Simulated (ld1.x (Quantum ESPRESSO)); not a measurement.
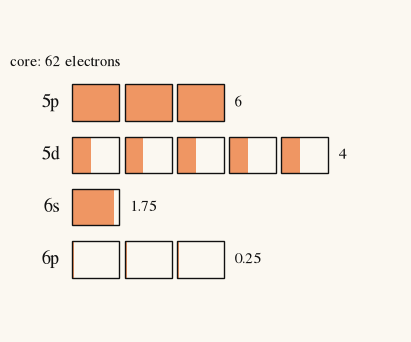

Figure 1. The valence shells of the reference configuration: a box for each of the 2l + 1 orbitals, shaded by the share of the shell that is filled, with the electron count at the right. The shells are those of the unaltered input.

## Pseudopotential generation: W (part 1 of 2)

Tungsten (W, Z = 74), core [Kr] 4d10 4f14 5s2, reference valence 5p6 5d4 6s1.75 6p0.25, valence charge 12. (This line and the method describe the unaltered input from which the odd one was made.) Computed at this level: PAW potential, Wu–Cohen, fully relativistic, made with ld1.x (Quantum ESPRESSO) 7.5.

## Input
```
 &input
   title='W', zed=74., rel=2, dft='WC', iswitch=3,
   config='[Xe] 4f14 5d4 5f-2 6s1.75 6p0.25', rel_dist='average',
   nld=7, rlderiv=3.40, eminld=-5.0, emaxld=5.0, deld=0.02
 /
 &inputp
   pseudotype=3, lpaw=.true., tm=.true., lloc=-2, rcloc=1.45,
   nlcc=.true., new_core_ps=.true., rcore=1.40,
   which_augfun='BG', rmatch_augfun=1.25,
   file_pseudopw='W.UPF', file_wfcaegen='ae.wfc', file_wfcncgen='nc.wfc', file_beta='beta', file_chi='chi', file_wfcusgen='us.wfc'
 /
8
6S  1  0   1.75   0.00  2.25  2.75  0.0
6S  2  0   0.00   4.60  2.25  2.75  0.0
5P  2  1   6.00   0.00  1.65  1.90  0.0
6P  3  1   0.25   0.00  1.65  1.90  0.0
5D  3  2   4.00   0.00  2.05  2.80  0.0
5D  3  2   0.00   2.35  2.05  2.80  0.0
5F  4  3  -2.00   0.25  2.30  3.15  0.0
5F  4  3  -2.00   2.85  2.30  3.15  0.0
 &test
   configts(1)='5p6 5d4 6s1.75 6p0.25'
 /
```

Run as:
```bash
ld1.x < W.in > W.out
```

## Log
```
     Program LD1 v.7.5
     --------------------------- All-electron run ----------------------------

     W
     dirac relativistic calculation

     atomic number is 74.00
     dft =WC   lsd =0 sic =0 latt =0  beta=0.20 tr2=1.0E-14
     Exchange-correlation= WC
                           (   1   4  11   4   0   0   0)
     mesh =1273 r(mesh) =  99.08072 a.u. xmin = -7.00 dx = 0.01250
     1 Ry =  13.60569312 eV, c = 137.03599908

     n l j   nl                  e(Ry)          e(Ha)          e(eV)
     Spin orbit split results
     1 0 0.5 1S 1( 2.00)     -5100.3783     -2550.1892    -69394.1822
     2 0 0.5 2S 1( 2.00)      -879.7126      -439.8563    -11969.0990
     2 1 0.5 2P 1( 2.00)      -841.2724      -420.6362    -11446.0939
     2 1 1.5 2P 1( 4.00)      -741.8280      -370.9140    -10093.0835
     3 0 0.5 3S 1( 2.00)      -202.5990      -101.2995     -2756.4993
     3 1 0.5 3P 1( 2.00)      -185.4788       -92.7394     -2523.5683
     3 1 1.5 3P 1( 4.00)      -163.9772       -81.9886     -2231.0240
     4 0 0.5 4S 1( 2.00)       -41.8037       -20.9019      -568.7687
     4 1 0.5 4P 1( 2.00)       -34.7050       -17.3525      -472.1854
     4 1 1.5 4P 1( 4.00)       -29.7183       -14.8591      -404.3377
     3 2 1.5 3D 1( 4.00)      -135.1412       -67.5706     -1838.6893
     3 2 2.5 3D 1( 6.00)      -130.4658       -65.2329     -1775.0772
     5 0 0.5 5S 1( 2.00)        -5.8300        -2.9150       -79.3212
     5 1 0.5 5P 1( 2.00)        -3.7276        -1.8638       -50.7165
     5 1 1.5 5P 1( 4.00)        -3.0038        -1.5019       -40.8685
     4 2 1.5 4D 1( 4.00)       -18.0590        -9.0295      -245.7054
     4 2 2.5 4D 1( 6.00)       -17.1405        -8.5702      -233.2082
     4 3 2.5 4F 1( 6.00)        -2.5565        -1.2782       -34.7828
     4 3 3.5 4F 1( 8.00)        -2.3920        -1.1960       -32.5446
     5 2 1.5 5D 1( 1.60)        -0.3920        -0.1960        -5.3340
     5 2 2.5 5D 1( 2.40)        -0.3380        -0.1690        -4.5989
     6 0 0.5 6S 1( 1.75)        -0.4443        -0.2222        -6.0451
     6 1 0.5 6P 1( 0.08)        -0.1409        -0.0704        -1.9165
     6 1 1.5 6P 1( 0.17)        -0.1028        -0.0514        -1.3981
     Averaged results
     1 0     1S 1( 2.00)     -5100.3783     -2550.1892    -69394.1822
     2 0     2S 1( 2.00)      -879.7126      -439.8563    -11969.0990
     2 1     2P 1( 6.00)      -774.9761      -387.4880    -10544.0870
     3 0     3S 1( 2.00)      -202.5990      -101.2995     -2756.4993
     3 1     3P 1( 6.00)      -171.1444       -85.5722     -2328.5388
     4 0     4S 1( 2.00)       -41.8037       -20.9019      -568.7687
     4 1     4P 1( 6.00)       -31.3805       -15.6903      -426.9536
     3 2     3D 1(10.00)      -132.3359       -66.1680     -1800.5220
     5 0     5S 1( 2.00)        -5.8300        -2.9150       -79.3212
     5 1     5P 1( 6.00)        -3.2451        -1.6225       -44.1512
     4 2     4D 1(10.00)       -17.5079        -8.7539      -238.2071
     4 3     4F 1(14.00)        -2.4625        -1.2312       -33.5039
     5 2     5D 1( 4.00)        -0.3596        -0.1798        -4.8929
     6 0     6S 1( 1.75)        -0.4443        -0.2222        -6.0451
     6 1     6P 1( 0.25)        -0.1155        -0.0577        -1.5709

     final scf error:  7.8E-15 reached in  32 iterations

     Etot =  -32329.393153 Ry,  -16164.696577 Ha, -439863.802094 eV

     Ekin =   36432.471724 Ry,   18216.235862 Ha,  495689.029983 eV
     Encl =  -80765.304943 Ry,  -40382.652472 Ha,-1098867.954043 eV
     Eh   =   12651.267355 Ry,    6325.633678 Ha,  172129.261254 eV
     Exc  =    -647.827289 Ry,    -323.913644 Ha,   -8814.139288 eV

     normalization and overlap integrals

     s(1S/1S) =  1.000000  <r> =   0.0183  <r2> =    0.0005  r(max) =   0.0115
     s(2S/2S) =  1.000000  <r> =   0.0769  <r2> =    0.0071  r(max) =   0.0661
     s(2P/2P) =  1.000000  <r> =   0.0637  <r2> =    0.0050  r(max) =   0.0496
     s(2P/2P) =  1.000000  <r> =   0.0716  <r2> =    0.0062  r(max) =   0.0555
     s(3S/3S) =  1.000000  <r> =   0.2006  <r2> =    0.0461  r(max) =   0.1865
     s(3P/3P) =  1.000000  <r> =   0.1906  <r2> =    0.0423  r(max) =   0.1731
     s(3P/3P) =  1.000000  <r> =   0.2053  <r2> =    0.0489  r(max) =   0.1865
     s(4S/4S) =  1.000000  <r> =   0.4494  <r2> =    0.2283  r(max) =   0.4204
     s(4P/4P) =  1.000000  <r> =   0.4546  <r2> =    0.2355  r(max) =   0.4204
     s(4P/4P) =  1.000000  <r> =   0.4879  <r2> =    0.2710  r(max) =   0.4531
     s(3D/3D) =  1.000000  <r> =   0.1797  <r2> =    0.0379  r(max) =   0.1471
     s(3D/3D) =  1.000000  <r> =   0.1842  <r2> =    0.0397  r(max) =   0.1508
     s(5S/5S) =  1.000000  <r> =   1.0677  <r2> =    1.2817  r(max) =   0.9593
     s(5P/5P) =  1.000000  <r> =   1.1771  <r2> =    1.5716  r(max) =   1.0340
     s(5P/5P) =  1.000000  <r> =   1.2822  <r2> =    1.8674  r(max) =   1.1145
     s(4D/4D) =  1.000000  <r> =   0.5048  <r2> =    0.2956  r(max) =   0.4475
     s(4D/4D) =  1.000000  <r> =   0.5162  <r2> =    0.3090  r(max) =   0.4588
     s(4F/4F) =  1.000000  <r> =   0.6030  <r2> =    0.4567  r(max) =   0.4257
     s(4F/4F) =  1.000000  <r> =   0.6127  <r2> =    0.4725  r(max) =   0.4310
     s(5D/5D) =  1.000000  <r> =   2.0048  <r2> =    4.8942  r(max) =   1.4673
     s(5D/5D) =  1.000000  <r> =   2.0994  <r2> =    5.3942  r(max) =   1.5234
     s(6S/6S) =  1.000000  <r> =   3.1366  <r2> =   11.2220  r(max) =   2.6404
     s(6P/6P) =  1.000000  <r> =   4.3479  <r2> =   22.2732  r(max) =   3.3904
     s(6P/6P) =  1.000000  <r> =   4.9320  <r2> =   28.8306  r(max) =   3.7941

     ------------------------ End of All-electron run ------------------------

     --------------------- Generating PAW atomic setup --------------------

      Generating local potential from pseudized AE potential:
      Matching radius rcloc =   1.4500
      Enforcing V''(0)=0 (lloc=-2)

      Local pseudo, rcloc= 1.449 Estimated cut-off energy=    15.16 Ry

      Computing core charge for nlcc:

       r > 1.41 : true rho core
      Core charge pseudized with two Bessel functions
      Integrated core pseudo-charge :   8.72

     Fully relativistic calculation: |psi|^2

     Wfc 6S LC norm =  0.99995069 SC norm =  0.00004787 missing  0.00000144
     Speed at rcutus      0.459 a.u.,  v/c =  0.003347,  (v/c)^2 =  0.00001120

     Wfc 5P LC norm =  0.99964928 SC norm =  0.00035072 missing  0.00000000
     Speed at rcutus      0.495 a.u.,  v/c =  0.003609,  (v/c)^2 = -0.00001303

     Wfc 5P LC norm =  0.99970133 SC norm =  0.00029866 missing  0.00000001
     Speed at rcutus      0.410 a.u.,  v/c =  0.002995,  (v/c)^2 = -0.00000897

     Wfc 6P LC norm =  0.99997524 SC norm =  0.00002467 missing  0.00000009
     Speed at rcutus      0.365 a.u.,  v/c =  0.002664,  (v/c)^2 =  0.00000710

     Wfc 6P LC norm =  0.99998072 SC norm =  0.00001676 missing  0.00000252
     Speed at rcutus      0.227 a.u.,  v/c =  0.001654,  (v/c)^2 =  0.00000274

     Wfc 5D LC norm =  0.99987195 SC norm =  0.00012802 missing  0.00000002
     Speed at rcutus      0.341 a.u.,  v/c =  0.002486,  (v/c)^2 =  0.00000618

     Wfc 5D LC norm =  0.99988249 SC norm =  0.00011643 missing  0.00000108
     Speed at rcutus      0.371 a.u.,  v/c =  0.002710,  (v/c)^2 =  0.00000734
      Wfc-us  6S rcutus= 2.776  Estimated cut-off energy=     5.87 Ry
      Wfc-us  6S rcutus= 2.776  Estimated cut-off energy=    15.07 Ry
      Wfc-us  5P rcutus= 1.908  Estimated cut-off energy=    23.66 Ry
      Wfc-us  5P rcutus= 1.908  Estimated cut-off energy=    23.25 Ry
      Wfc-us  6P rcutus= 1.908  Estimated cut-off energy=    43.89 Ry
      Wfc-us  6P rcutus= 1.908  Estimated cut-off energy=    42.12 Ry
      Wfc-us  5D rcutus= 2.776  Estimated cut-off energy=    15.24 Ry
      Wfc-us  5D rcutus= 2.776  Estimated cut-off energy=    15.17 Ry
      Wfc-us  5D rcutus= 2.776  Estimated cut-off energy=    14.26 Ry
      Wfc-us  5D rcutus= 2.776  Estimated cut-off energy=    14.09 Ry
      Wfc-us  5F rcutus= 3.145  Estimated cut-off energy=    14.31 Ry
      Wfc-us  5F rcutus= 3.145  Estimated cut-off energy=    14.31 Ry
      Wfc-us  5F rcutus= 3.145  Estimated cut-off energy=    23.57 Ry
      Wfc-us  5F rcutus= 3.145  Estimated cut-off energy=    23.41 Ry

     Required augmentation: BG   radius:    1.250000
     Message from routine us2paw:
     WARNING: using Bloechl style augmentation functions is not a good idea, as analytical overlap are not implemented in pwscf: use BESSEL or GAUSS instead.
     Message from routine us2paw:
     WARNING: using Bloechl style augmentation functions is not a good idea, as analytical overlap are not implemented in pwscf: use BESSEL or GAUSS instead.
     Message from routine us2paw:
     WARNING: using Bloechl style augmentation functions is not a good idea, as analytical overlap are not implemented in pwscf: use BESSEL or GAUSS instead.
     Message from routine us2paw:
     WARNING: using Bloechl style augmentation functions is not a good idea, as analytical overlap are not implemented in pwscf: use BESSEL or GAUSS instead.
     Message from routine us2paw:
     WARNING: using Bloechl style augmentation functions is not a good idea, as analytical overlap are not implemented in pwscf: use BESSEL or GAUSS instead.
     Message from routine us2paw:
     WARNING: using Bloechl style augmentation functions is not a good idea, as analytical overlap are not implemented in pwscf: use BESSEL or GAUSS instead.
     Message from routine us2paw:
     WARNING: using Bloechl style augmentation functions is not a good idea, as analytical overlap are not implemented in pwscf: use BESSEL or GAUSS instead.
     Message from routine us2paw:
     WARNING: using Bloechl style augmentation functions is not a good idea, as analytical overlap are not implemented in pwscf: use BESSEL or GAUSS instead.
     Message from routine us2paw:
     WARNING: using Bloechl style augmentation functions is not a good idea, as analytical overlap are not implemented in pwscf: use BESSEL or GAUSS instead.
     Message from routine us2paw:
     WARNING: using Bloechl style augmentation functions is not a good idea, as analytical overlap are not implemented in pwscf: use BESSEL or GAUSS instead.
     Message from routine us2paw:
     WARNING: using Bloechl style augmentation functions is not a good idea, as analytical overlap are not implemented in pwscf: use BESSEL or GAUSS instead.
     Message from routine us2paw:
     WARNING: using Bloechl style augmentation functions is not a good idea, as analytical overlap are not implemented in pwscf: use BESSEL or GAUSS instead.
     Message from routine us2paw:
     WARNING: using Bloechl style augmentation functions is not a good idea, as analytical overlap are not implemented in pwscf: use BESSEL or GAUSS instead.
     Message from routine us2paw:
     WARNING: using Bloechl style augmentation functions is not a good idea, as analytical overlap are not implemented in pwscf: use BESSEL or GAUSS instead.
     Message from routine us2paw:
     WARNING: using Bloechl style augmentation functions is not a good idea, as analytical overlap are not implemented in pwscf: use BESSEL or GAUSS instead.
     Message from routine us2paw:
     WARNING: using Bloechl style augmentation functions is not a good idea, as analytical overlap are not implemented in pwscf: use BESSEL or GAUSS instead.
     Message from routine us2paw:
     WARNING: using Bloechl style augmentation functions is not a good idea, as analytical overlap are not implemented in pwscf: use BESSEL or GAUSS instead.
     Message from routine us2paw:
     WARNING: using Bloechl style augmentation functions is not a good idea, as analytical overlap are not implemented in pwscf: use BESSEL or GAUSS instead.
     Message from routine us2paw:
     WARNING: using Bloechl style augmentation functions is not a good idea, as analytical overlap are not implemented in pwscf: use BESSEL or GAUSS instead.
     Message from routine us2paw:
     WARNING: using Bloechl style augmentation functions is not a good idea, as analytical overlap are not implemented in pwscf: use BESSEL or GAUSS instead.
     Message from routine us2paw:
     WARNING: using Bloechl style augmentation functions is not a good idea, as analytical overlap are not implemented in pwscf: use BESSEL or GAUSS instead.
     Message from routine us2paw:
     WARNING: using Bloechl style augmentation functions is not a good idea, as analytical overlap are not implemented in pwscf: use BESSEL or GAUSS instead.
     Message from routine us2paw:
     WARNING: using Bloechl style augmentation functions is not a good idea, as analytical overlap are not implemented in pwscf: use BESSEL or GAUSS instead.
     Message from routine us2paw:
     WARNING: using Bloechl style augmentation functions is not a good idea, as analytical overlap are not implemented in pwscf: use BESSEL or GAUSS instead.
     Message from routine us2paw:
     WARNING: using Bloechl style augmentation functions is not a good idea, as analytical overlap are not implemented in pwscf: use BESSEL or GAUSS instead.
     Message from routine us2paw:
     WARNING: using Bloechl style augmentation functions is not a good idea, as analytical overlap are not implemented in pwscf: use BESSEL or GAUSS instead.
     Message from routine us2paw:
     WARNING: using Bloechl style augmentation functions is not a good idea, as analytical overlap are not implemented in pwscf: use BESSEL or GAUSS instead.
     Message from routine us2paw:
     WARNING: using Bloechl style augmentation functions is not a good idea, as analytical overlap are not implemented in pwscf: use BESSEL or GAUSS instead.
     Message from routine us2paw:
     WARNING: using Bloechl style augmentation functions is not a good idea, as analytical overlap are not implemented in pwscf: use BESSEL or GAUSS instead.
     Gaussians generated with zeta:    21.160000

     Estimated PAW energy = -722.197743 Ryd

     The PAW screened D coefficients
     1.28898     0.38799     0.00000     0.00000     0.00000     0.00000
     0.00000     0.00000     0.00000     0.00000     0.00000     0.00000
     0.00000     0.00000
     0.38799     0.66050     0.00000     0.00000     0.00000     0.00000
     0.00000     0.00000     0.00000     0.00000     0.00000     0.00000
     0.00000     0.00000
     0.00000     0.00000    -0.56986     0.00000     0.68314     0.00000
     0.00000     0.00000     0.00000     0.00000     0.00000     0.00000
     0.00000     0.00000
     0.00000     0.00000     0.00000     0.58890     0.00000     0.54638
     0.00000     0.00000     0.00000     0.00000     0.00000     0.00000
     0.00000     0.00000
     0.00000     0.00000     0.68314     0.00000     0.13024     0.00000
     0.00000     0.00000     0.00000     0.00000     0.00000     0.00000
     0.00000     0.00000
     0.00000     0.00000     0.00000     0.54638     0.00000     0.13420
     0.00000     0.00000     0.00000     0.00000     0.00000     0.00000
     0.00000     0.00000
     0.00000     0.00000     0.00000     0.00000     0.00000     0.00000
    -0.25546     0.00000     0.03116     0.00000     0.00000     0.00000
     0.00000     0.00000
     0.00000     0.00000     0.00000     0.00000     0.00000     0.00000
     0.00000    -0.19499     0.00000     0.03680     0.00000     0.00000
     0.00000     0.00000
     0.00000     0.00000     0.00000     0.00000     0.00000     0.00000
     0.03116     0.00000     0.38085     0.00000     0.00000     0.00000
     0.00000     0.00000
     0.00000     0.00000     0.00000     0.00000     0.00000     0.00000
     0.00000     0.03680     0.00000     0.38189     0.00000     0.00000
     0.00000     0.00000
     0.00000     0.00000     0.00000     0.00000     0.00000     0.00000
     0.00000     0.00000     0.00000     0.00000     0.00454     0.00000
     0.01672     0.00000
     0.00000     0.00000     0.00000     0.00000     0.00000     0.00000
     0.00000     0.00000     0.00000     0.00000     0.00000     0.00525
     0.00000     0.01732
     0.00000     0.00000     0.00000     0.00000     0.00000     0.00000
     0.00000     0.00000     0.00000     0.00000     0.01672     0.00000
     0.12032     0.00000
     0.00000     0.00000     0.00000     0.00000     0.00000     0.00000
     0.00000     0.00000     0.00000     0.00000     0.00000     0.01732
     0.00000     0.12400

     The PAW descreened D coefficients (US)
    -1.25600     0.23630     0.00000     0.00000     0.00000     0.00000
     0.00000     0.00000     0.00000     0.00000     0.00000     0.00000
     0.00000     0.00000
     0.23630     1.63474     0.00000     0.00000     0.00000     0.00000
     0.00000     0.00000     0.00000     0.00000     0.00000     0.00000
     0.00000     0.00000
     0.00000     0.00000     2.38470     0.00000    -1.65106     0.00000
     0.00000     0.00000     0.00000     0.00000     0.00000     0.00000
     0.00000     0.00000
     0.00000     0.00000     0.00000     0.98938     0.00000    -0.90441
     0.00000     0.00000     0.00000     0.00000     0.00000     0.00000
     0.00000     0.00000
     0.00000     0.00000    -1.65106     0.00000    -1.87083     0.00000
     0.00000     0.00000     0.00000     0.00000     0.00000     0.00000
     0.00000     0.00000
     0.00000     0.00000     0.00000    -0.90441     0.00000    -0.72498
     0.00000     0.00000     0.00000     0.00000     0.00000     0.00000
     0.00000     0.00000
     0.00000     0.00000     0.00000     0.00000     0.00000     0.00000
     5.87317     0.00000     4.55740     0.00000     0.00000     0.00000
     0.00000     0.00000
     0.00000     0.00000     0.00000     0.00000     0.00000     0.00000
     0.00000     5.20206     0.00000     4.41372     0.00000     0.00000
     0.00000     0.00000
     0.00000     0.00000     0.00000     0.00000     0.00000     0.00000
     4.55740     0.00000     2.39468     0.00000     0.00000     0.00000
     0.00000     0.00000
     0.00000     0.00000     0.00000     0.00000     0.00000     0.00000
     0.00000     4.41372     0.00000     2.56997     0.00000     0.00000
     0.00000     0.00000
     0.00000     0.00000     0.00000     0.00000     0.00000     0.00000
     0.00000     0.00000     0.00000     0.00000     0.00358     0.00000
     0.17361     0.00000
     0.00000     0.00000     0.00000     0.00000     0.00000     0.00000
     0.00000     0.00000     0.00000     0.00000     0.00000     0.00160
     0.00000     0.17413
     0.00000     0.00000     0.00000     0.00000     0.00000     0.00000
     0.00000     0.00000     0.00000     0.00000     0.17361     0.00000
     0.84411     0.00000
     0.00000     0.00000     0.00000     0.00000     0.00000     0.00000
     0.00000     0.00000     0.00000     0.00000     0.00000     0.17413
     0.00000     0.85445

     ------------------- End of pseudopotential generation -------------------
```

(Continued in part 2.) Outcome of the run: generated; the input is odd on purpose.

Cost: the calculation behind this took 1.8 s (wall time) on one thread (processor not recorded).
